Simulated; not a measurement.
# Band extrema and thermoelectric coefficients of Si3Ge5 (alloy, x = 0.625, one random ordering in a cell of 16 atoms, cell built by hand)

Wanted: the gap, valleys, effective masses and constant-relaxation-time transport of Si3Ge5 (alloy, x = 0.625, one random ordering in a cell of 16 atoms, cell built by hand).

Program: an electronic-structure code. Level of theory: DFT r2SCAN, scalar-relativistic, plane waves, PAW; PAW set soft_1. Results are calculated unless marked as measured.

The structure was built from a prototype and need not be the compound's stable phase.

## (1) The starting structure

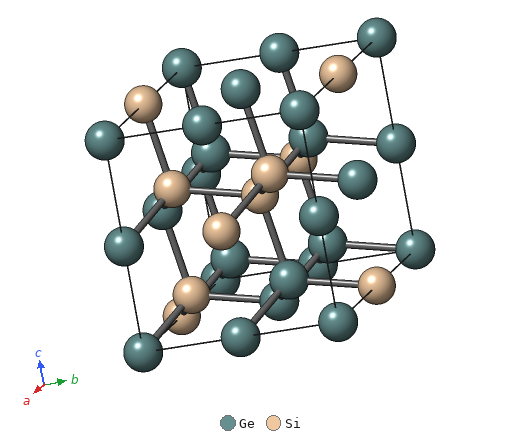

The starting structure, seen slightly off an axis (germanium teal, silicon light orange). Bonds to atoms that aren't drawn are left out. Some periodic images of atoms are drawn too.

## (2) A first look on a coarse mesh

A cheap first run: it tells metal from semiconductor and sets the mesh and the occupations of what follows.

input.yaml

```yaml
crystal:
  lattice:
    - [7.881235, 0.0, 0.0]
    - [3.940618, 6.82535, 0.0]
    - [3.940618, 2.275117, 6.435002]
  atoms:
    - { symbol: Ge, position: [0.0, 0.0, 0.0] }
    - { symbol: Ge, position: [0.5, 0.0, 0.5] }
    - { symbol: Si, position: [0.5, 0.0, 0.0] }
    - { symbol: Ge, position: [0.0, 0.0, 0.5] }
    - { symbol: Ge, position: [0.5, 0.5, 0.0] }
    - { symbol: Si, position: [0.0, 0.5, 0.5] }
    - { symbol: Ge, position: [0.0, 0.5, 0.0] }
    - { symbol: Si, position: [0.5, 0.5, 0.5] }
    - { symbol: Si, position: [0.625, 0.125, 0.125] }
    - { symbol: Ge, position: [0.125, 0.125, 0.625] }
    - { symbol: Ge, position: [0.125, 0.125, 0.125] }
    - { symbol: Si, position: [0.625, 0.125, 0.625] }
    - { symbol: Ge, position: [0.125, 0.625, 0.125] }
    - { symbol: Si, position: [0.625, 0.625, 0.625] }
    - { symbol: Ge, position: [0.625, 0.625, 0.125] }
    - { symbol: Ge, position: [0.125, 0.625, 0.625] }
kpoints:
  mp_grid: { grid: [4, 4, 4] }
hamiltonian:
  xc: r2scan
  pseudopotentials: { kind: paw, paw: { folder: soft_1 } }
scf:
  occupations: { method: gaussian, width: 0.1 }
output:
  forces: true
  stress: true
  eigenvalues: true
```

On the command line:

```bash
> dft run input.yaml --threads 4 --pin off --max-ram 10240MiB --backend cpu --events-out ev --progress --plain --runs-dir out
```

Numbers of over 12 decimals in the logs are rounded to 6 here.

The program printed:

```text
Engine: dft, x86_64-unknown-linux-gnu
Pseudopotentials: kind: paw
Pseudopotential: Ge, paw, valence charge 14, recommended cutoff 500 eV (meta_gga), soft_1/Ge.paw
Pseudopotential: Si, paw, valence charge 4, recommended cutoff 500 eV (meta_gga), soft_1/Si.paw
Functional definition: r2SCAN
  parameter k0 = 0.174
  parameter k1 = 0.065
  parameter a1 = 4.9479
  exchange = r2scan_x(k0 = k0, k1 = k1, a1 = a1)
  correlation = r2scan_c
Crystal: 16 atoms, lattice volume = 346.153 Å³
Basis set: ecut = 500 eV, 8801 PW (Γ), exchange–correlation on 240×240×240 points (64 copies of the dense FFT grid, shifted against one another)
Bands: 99, of which v1, the nominal top of the filled ones, is band 82 counted from 1 (81 counted from 0)
Symmetry: 1 space group operations
Space group: P1 (ITA 1), of the structure as read, at distance tolerance 7.0e-5 Å
k-points: 36 of 64 (time reversal used)
Non-local potential: Ge, projectors of the file, l = 0: 2, l = 1: 2, l = 2: 3, l = 3: 1
Non-local potential: Si, projectors of the file, l = 0: 2, l = 1: 2, l = 2: 1
PAW form: soft (Blöchl's): semilocal exchange-correlation on the pseudo side does not see the compensation charge
PAW frozen core: Ge, regenerated for the run's functional (the file was generated under x = pbe(κ = 0.804, μ = 0.219515), c = pbe(β = 0.066725))
PAW frozen core: Si, regenerated for the run's functional (the file was generated under x = pbe(κ = 0.804, μ = 0.219515), c = pbe(β = 0.066725))
PAW one-centre angular grid: Ge, 590 points (default); XC on 160 Gauss nodes
PAW one-centre angular grid: Si, 302 points (default); XC on 160 Gauss nodes
Initial density: superposition of atomic densities (chi_scale 0.1, normalization cell, long waves kept (reshape's long-wave potential 0.03 eV rms))
Initial wavefunctions: pseudopotential atomic-orbital guess
Functional: x = r2scan, c = r2scan; τ floored in thin density (d = 2e-4 eV/Å³)
iter 1 solved again at ethr=2.83e-3 eV; its pass at ethr=3.10e-3 eV (dr2=4.64e0 eV) is discarded
SCF iter   1: F=—  HF=-46862.766936 eV  |F-HF|=—  |Δ(HF+E_count)|=         —  Δρ=4.10e-2  dr2=4.66e0  dr2_τ=5.98e-2  ethr=2.83e-3  ⟨swp⟩=1.1  Hψ=18483  notcnv=0
preconditioner: auto → Resta (q_TF=auto, 2.409 Å⁻¹)  ε∞=2.6  [insulator: Δε(μ)=0.606 eV  Ē_g=20.526 eV  σ=0.100 eV  W_gap=1.00  n_scr=64 (ndim 8)  ℏωp=25.6 eV  f_vac=0.000  D(μ)=0.00/eV (n_scr^D=0)  ε∞_Penn≈2.6]
SCF iter   2: F=—  HF=-46863.006260 eV  |F-HF|=—  |Δ(HF+E_count)|=   2.39e-1  Δρ=2.44e-2  dr2=1.65e0  dr2_τ=5.92e-3  ethr=2.83e-3  ⟨swp⟩=2.3  Hψ=4189  notcnv=0
SCF iter   3: F=—  HF=-46863.235504 eV  |F-HF|=—  |Δ(HF+E_count)|=   2.29e-1  Δρ=1.78e-3  dr2=1.58e-2  dr2_τ=2.90e-4  ethr=1.01e-3  ⟨swp⟩=3.6  Hψ=4900  notcnv=0  defer=3
SCF iter   4: F=—  HF=-46863.235660 eV  |F-HF|=—  |Δ(HF+E_count)|=   1.56e-4  Δρ=9.77e-4  dr2=2.60e-3  dr2_τ=2.87e-5  ethr=9.64e-6  ⟨swp⟩=2.0  Hψ=6678  notcnv=0  defer=3
SCF iter   5: F=—  HF=-46863.236765 eV  |F-HF|=—  |Δ(HF+E_count)|=   1.10e-3  Δρ=3.51e-4  dr2=4.27e-4  dr2_τ=7.31e-6  ethr=1.59e-6  ⟨swp⟩=2.0  Hψ=6373  notcnv=0  defer=3
SCF iter   6: F=—  HF=-46863.236938 eV  |F-HF|=—  |Δ(HF+E_count)|=   1.73e-4  Δρ=7.95e-5  dr2=4.63e-5  dr2_τ=5.80e-7  ethr=2.60e-7  ⟨swp⟩=2.0  Hψ=6373  notcnv=0  defer=3
SCF iter   7: F=—  HF=-46863.237062 eV  |F-HF|=—  |Δ(HF+E_count)|=   1.24e-4  Δρ=1.98e-5  dr2=1.27e-6  dr2_τ=2.81e-8  ethr=2.82e-8  ⟨swp⟩=2.0  Hψ=4317  notcnv=0  defer=3
SCF iter   8: F=—  HF=-46863.237063 eV  |F-HF|=—  |Δ(HF+E_count)|=   9.88e-7  Δρ=6.55e-6  dr2=1.25e-7  dr2_τ=2.38e-9  ethr=7.76e-10  ⟨swp⟩=2.0  Hψ=6373  notcnv=0  defer=3
SCF iter   9: F=-46863.237063 eV  HF=-46863.237063 eV  |F-HF|=3.10e-8  |Δ(HF+E_count)|=   1.58e-8  Δρ=2.36e-6  dr2=1.61e-8  dr2_τ=2.90e-10  ethr=6.10e-11  ⟨swp⟩=7.9  Hψ=13950  notcnv=0
SCF 1 converged in 9 iterations: F = -46863.237063 eV  dr2 = 1.61e-8
  greatest PAW one-centre occupation: 0.998 electrons in one spin orbital (limit 2), on the Ge atom at site 6 (counted from 0), in its partial waves of l = 2
SCF converged after 9 iterations
Free energy (F): -46863.237063 eV
Harris-Foulkes:  -46863.237063 eV  (|F-HF|=3.10e-8)
Internal energy: -46863.237063 eV  (E = F + TS)
E sigma→0 (E₀):  -46863.237063 eV
Entropy (-TS):   -0.000000 eV (-0.000 meV/atom)
Fermi energy:    7.955342 eV
--- Per-component energies (eV) ---
  E_band       = -1625.176385
  E_kinetic    = 1169.194525
  E_local      = -25692.070952  (includes V_loc(G=0)·N_el)
  E_nonlocal   = 2317.984340
  E_hartree    = 12282.440394
  E_xc         = -974.923301
  E_vxc        = -988.005216  (∫ρ·V_xc dr)
  E_paw        = -23376.255610  (= ΣΔE_a)
  E_vpaw       = -3044.652705  (= ΣTr[D̂ρ^β])
  E_aug_tail   = 0.000041  (compensation charges beyond the density's cutoff)
  E_vtau       = 47.487989  (kinetic-family band-sum trace: ∫τ·v_τ [+ j·A + Jᵃ·Aᵃ] dr)
  E_ewald      = -12578.290296
  E_core_change = -11.316205  (= ΣΔE_core)
  E_smearing   = -0.000000  (= −TS)
  E_closure    = -0.000000  (closes the sum)
  Σ components = -46863.237063   (vs F -46863.237063, Δ=0.00e0)
--- Forces (eV/Å), atoms counted from 1 ---
  atom   1  Ge    -0.35695660     0.20506220     0.14587611
  atom   2  Ge     0.34577867    -0.20053614    -0.15704031
  atom   3  Si     0.31941492     0.19543291    -0.25029880
  atom   4  Ge    -0.34473580     0.21029142     0.13704723
  atom   5  Ge    -0.01020925    -0.42022145    -0.28178240
  atom   6  Si    -0.31570772     0.17194919     0.12081234
  atom   7  Ge     0.00975671    -0.00595719     0.00753053
  atom   8  Si     0.31733834    -0.18367851     0.25892341
  atom   9  Si    -0.30758062    -0.18732770    -0.14380191
  atom  10  Ge    -0.01969139     0.42442053    -0.13756510
  atom  11  Ge     0.34513061    -0.18793053    -0.14546622
  atom  12  Si     0.01841177     0.36681958     0.25944570
  atom  13  Ge    -0.01990642     0.00146423     0.43843498
  atom  14  Si     0.01207330    -0.38323236    -0.25971857
  atom  15  Ge     0.02020442     0.39949880     0.28222107
  atom  16  Ge    -0.01331638    -0.40605608    -0.27461866
  max |Σ_I F_I| component: 4.56e-6 eV/Å
--- Stress (GPa, compression-positive) ---
        0.276033       0.019049       0.013518
        0.019049       0.256262       0.003617
        0.013518       0.003617       0.253346
  P = ⅓ Tr σ = 0.2619 GPa (2.619 kbar)
--- Band table (eV; the first three rows and the last of 36) ---
  k-point 0: bands = [... 78 lower, 6.2421, 7.5963, 7.6031, 7.6055, 8.2934, 8.3641, 8.4598, 8.4742, ... 13 higher]
  k-point 1: bands = [... 78 lower, 6.3169, 6.3206, 7.2644, 7.2672, 8.6414, 8.6723, 8.7087, 8.8128, ... 13 higher]
  k-point 2: bands = [... 78 lower, 6.6737, 6.6758, 6.7453, 6.7458, 9.0412, 9.1000, 9.1195, 9.2615, ... 13 higher]
  k-point 35: bands = [... 78 lower, 6.6912, 6.6955, 6.7263, 6.7274, 9.0650, 9.0756, 9.1662, 9.2158, ... 13 higher]
```

The job ended after 1.8 min (4 threads of Intel Xeon at 2.50GHz (Skylake/Cascade Lake), shared host; peak memory 2.4 GiB; 6.5 min of CPU time).

The column dr2 measures how far the density is from self-consistency, as an energy; F and HF (Harris–Foulkes) agree once it is small.

This step gave:

- free energy: -46863.2371 eV
- pressure: 0.2619 GPa
- energy per atom: -2928.9523 eV
- volume per atom: 21.63 Å³/atom
- VBM k: 0, 0, 0
- CBM k: 0, 0, 0
- gap on the ground-state mesh: 0.6879 eV
- direct gap on the ground-state mesh: 0.6879 eV

Force by atom:

```tsv
atom	x (eV/Å)	y (eV/Å)	z (eV/Å)	size
Ge1	-0.357	0.205	0.146	0.437
Ge2	0.346	-0.201	-0.157	0.429
Si3	0.319	0.195	-0.250	0.450
Ge4	-0.345	0.210	0.137	0.426
Ge5	-0.010	-0.420	-0.282	0.506
Si6	-0.316	0.172	0.121	0.379
Ge7	0.010	-0.006	0.008	0.014
Si8	0.317	-0.184	0.259	0.449
Si9	-0.308	-0.187	-0.144	0.388
Ge10	-0.020	0.424	-0.138	0.447
Ge11	0.345	-0.188	-0.145	0.419
Si12	0.018	0.367	0.259	0.450
Ge13	-0.020	0.001	0.438	0.439
Si14	0.012	-0.383	-0.260	0.463
Ge15	0.020	0.399	0.282	0.490
Ge16	-0.013	-0.406	-0.275	0.490
```

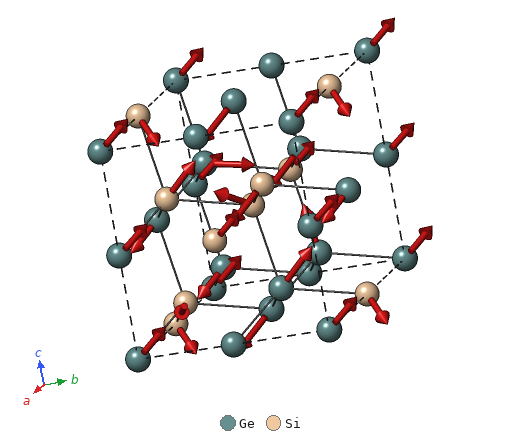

Force as arrows, the longest 0.506 eV/Å. Bonds to atoms that aren't drawn are left out. Some periodic images of atoms are drawn too.

The cell starts near rest (0.3 GPa), and the mesh shows a gap of 0.69 eV.

[end of part 1 of 4]

[Launcher and loader lines and one remark on files are left out of these logs.]

[Logs are printed without paths, hosts, clocks, repeated set-up lines and the standing remarks that a program may print on its own settings, such as how far it seeks lower states.]

[Hosts, paths, dates, database ids (printed as entryN), source tags and the programs' standing remarks are cut or masked in the printed files.]
